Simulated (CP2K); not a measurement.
# GFN2-xTB run of C2H3N (isocyanomethane)

What is the vertical ionisation energy of C2H3N (isocyanomethane) at GFN2-xTB? 

The results are computed with CP2K 2026.2.

3 further runs of the same task are left out: 3 that didn't finish.

### Step 1. The molecule

C2H3N: 6 atoms, total charge 0, spin state singlet. SMILES: `[C-]#[N+]C`. The coordinates come from a PBE0-D4/def2-TZVP relaxation.

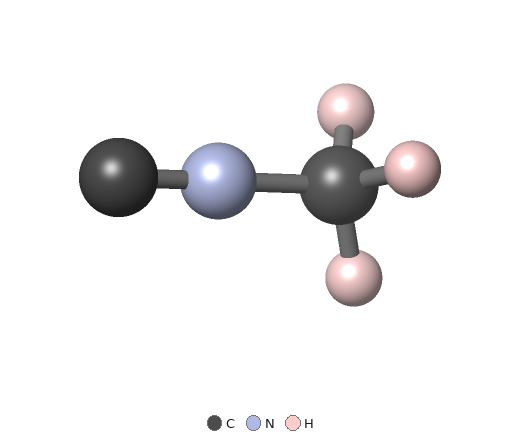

The structure, seen from a chosen angle (carbon dark grey, nitrogen light blue, hydrogen pink).

### Step 2. The energy at GFN2-xTB

mol.inp

```
&GLOBAL
 PROJECT_NAME mol
 RUN_TYPE ENERGY
 PRINT_LEVEL MEDIUM
&END GLOBAL

&FORCE_EVAL
 METHOD QUICKSTEP
 &DFT
  # Quickstep
  &QS
   METHOD XTB
   EPS_DEFAULT 1.0E-10
   &XTB
    GFN_TYPE TBLITE
    &TBLITE
     METHOD GFN2
    &END TBLITE
    CHECK_ATOMIC_CHARGES F
   &END XTB
  &END QS
  # no periodic images
  &POISSON
   PERIODIC NONE
   POISSON_SOLVER ANALYTIC
  &END POISSON
  # SCF settings
  &SCF
   SCF_GUESS ATOMIC
   EPS_SCF 1.0E-06
   MAX_SCF 150
   ADDED_MOS 2
   &DIAGONALIZATION
    ALGORITHM STANDARD
   &END DIAGONALIZATION
   &MIXING
    METHOD DIRECT_P_MIXING
    ALPHA 0.4
   &END MIXING
  &END SCF
  &PRINT
   &MOMENTS
    PERIODIC F
    REFERENCE COM
    MAX_MOMENT 1
   &END MOMENTS
   &MO ON
    ENERGIES T
    OCCUPATION_NUMBERS T
    NDIGITS 6
    &EACH
     QS_SCF 0
    &END EACH
    ADD_LAST NUMERIC
   &END MO
   &HIRSHFELD OFF
   &END HIRSHFELD
  &END PRINT
 &END DFT
 # structure
 &SUBSYS
  &CELL
   ABC 13.9 14.9 13.8
   PERIODIC NONE
  &END CELL
  &COORD
   C      0.799440    -1.723200     0.884040
   N      0.355210    -0.765800     0.392860
   C     -0.182520     0.393390    -0.201820
   H     -1.130780     0.156250    -0.686030
   H      0.510850     0.783150    -0.948300
   H     -0.352210     1.156210     0.559240
  &END COORD
  &TOPOLOGY
   &CENTER_COORDINATES
   &END CENTER_COORDINATES
  &END TOPOLOGY
 &END SUBSYS
&END FORCE_EVAL
```

Launch:

```
$ OMP_NUM_THREADS=1 cp2k.psmp -i mol.inp -o mol.out
```

Standard output:

```text
CP2K| version string:                                       CP2K version 2026.2
[...]
 GLOBAL| Method name                                                        CP2K
[...]
 GLOBAL| Run type                                                         ENERGY
[...]
                             - Atoms:                                          6
[...]
                             - Spherical basis functions:                     15
[...]
 Number of electrons:                                                         16
[...]
  *** SCF run converged in    11 steps ***
[...]
  Fermi energy:                                                -0.23936980332888
[...]
 TB_DIPOLE| Moment [Debye]         -0.85611574       1.84540478      -0.94673151
 TB_DIPOLE| Derivative [a.u.]       0.00000000       0.00000000       0.00000000
[...]
 ENERGY| Total FORCE_EVAL ( QS ) energy [hartree]             -8.650635213785023
[...]
```

Wall time 0.26 s (1 thread of Arm Neoverse V1, shared host).

### Step 3. The doublet cation at the same level

run.inp

```
&GLOBAL
  PROJECT run
  RUN_TYPE ENERGY
  PRINT_LEVEL MEDIUM
&END GLOBAL

&FORCE_EVAL
  METHOD Quickstep
  &DFT
    CHARGE 1
    MULTIPLICITY 2
    UNRESTRICTED_KOHN_SHAM T
    &QS
      METHOD XTB
      EPS_DEFAULT 1.0E-10
      &XTB
        GFN_TYPE TBLITE
        &TBLITE
          METHOD GFN2
        &END TBLITE
        CHECK_ATOMIC_CHARGES F
      &END XTB
    &END QS
    &POISSON
      PERIODIC NONE
      POISSON_SOLVER ANALYTIC
    &END POISSON
    &SCF
      SCF_GUESS ATOMIC
      EPS_SCF 1.0E-06
      MAX_SCF 150
      ADDED_MOS 4
      &DIAGONALIZATION
        ALGORITHM STANDARD
      &END DIAGONALIZATION
      &MIXING
        METHOD DIRECT_P_MIXING
        ALPHA 0.4
      &END MIXING
      &SMEAR ON
        METHOD FERMI_DIRAC
        ELECTRONIC_TEMPERATURE [K] 300
        FIXED_MAGNETIC_MOMENT 1.0
      &END SMEAR
    &END SCF
    ! extra output
    &PRINT
      &MOMENTS
        PERIODIC F
        REFERENCE COM
        MAX_MOMENT 1
      &END MOMENTS
      &MO ON
        ENERGIES T
        OCCUPATION_NUMBERS T
        NDIGITS 6
        &EACH
          QS_SCF 0
        &END EACH
        ADD_LAST NUMERIC
      &END MO
      &HIRSHFELD OFF
      &END HIRSHFELD
    &END PRINT
  &END DFT
  &SUBSYS
    ! box in angstrom
    &CELL
      ABC [angstrom] 13.9 14.9 13.8
      PERIODIC NONE
    &END CELL
    &COORD
      C      0.799440    -1.723200     0.884040
      N      0.355210    -0.765800     0.392860
      C     -0.182520     0.393390    -0.201820
      H     -1.130780     0.156250    -0.686030
      H      0.510850     0.783150    -0.948300
      H     -0.352210     1.156210     0.559240
    &END COORD
    &TOPOLOGY
      &CENTER_COORDINATES
      &END CENTER_COORDINATES
    &END TOPOLOGY
  &END SUBSYS
&END FORCE_EVAL
```

Launch:

```
$ OMP_NUM_THREADS=1 cp2k.psmp -i run.inp -o run.out
```

Standard output:

```text
CP2K| version string:                                       CP2K version 2026.2
[...]
 GLOBAL| Method name                                                        CP2K
[...]
 GLOBAL| Run type                                                         ENERGY
[...]
                             - Atoms:                                          6
[...]
                             - Spherical basis functions:                     15
[...]
 Number of electrons:                                                          8
[...]
  *** SCF run converged in    28 steps ***
[...]
  Fermi energy:                                                -0.65218886017436
[...]
 TB_DIPOLE| Moment [Debye]         -0.86886870       1.87307257      -0.96091663
 TB_DIPOLE| Derivative [a.u.]       0.00000000       0.00000000       0.00000000
[...]
 ENERGY| Total FORCE_EVAL ( QS ) energy [hartree]             -8.084908174030303
[...]
```

Wall time 0.32 s (1 thread of Arm Neoverse V1, shared host).

### Step 4. Outcome

Level: GFN2-xTB.

```
                                                quantity         value
                             singlet C2H3N: total energy   -8.65064 Eh
singlet C2H3N: dipole moment (from atomic charges alone)        2.24 D
                              singlet C2H3N: HOMO energy     -11.47 eV
                              singlet C2H3N: LUMO energy      -5.60 eV
                            singlet C2H3N: HOMO–LUMO gap       5.87 eV
                        singlet C2H3N: dispersion energy  -4.83 kJ/mol
                            doublet cation: total energy   -8.08491 Eh
      doublet cation: HOMO energy (highest over α and β)     -19.65 eV
       doublet cation: LUMO energy (lowest over α and β)     -19.23 eV
                       doublet cation: dispersion energy  -3.54 kJ/mol
      vertical ionisation energy (to the doublet cation)     15.394 eV
```

What this shows: Removing an electron at fixed nuclei costs 15.39 eV (355 kcal/mol). No empirical shift is applied, and without it xTB methods put this difference several eV too high. The dipole (singlet C2H3N) comes from point charges on the atoms alone, without atomic dipoles, so it is partial.
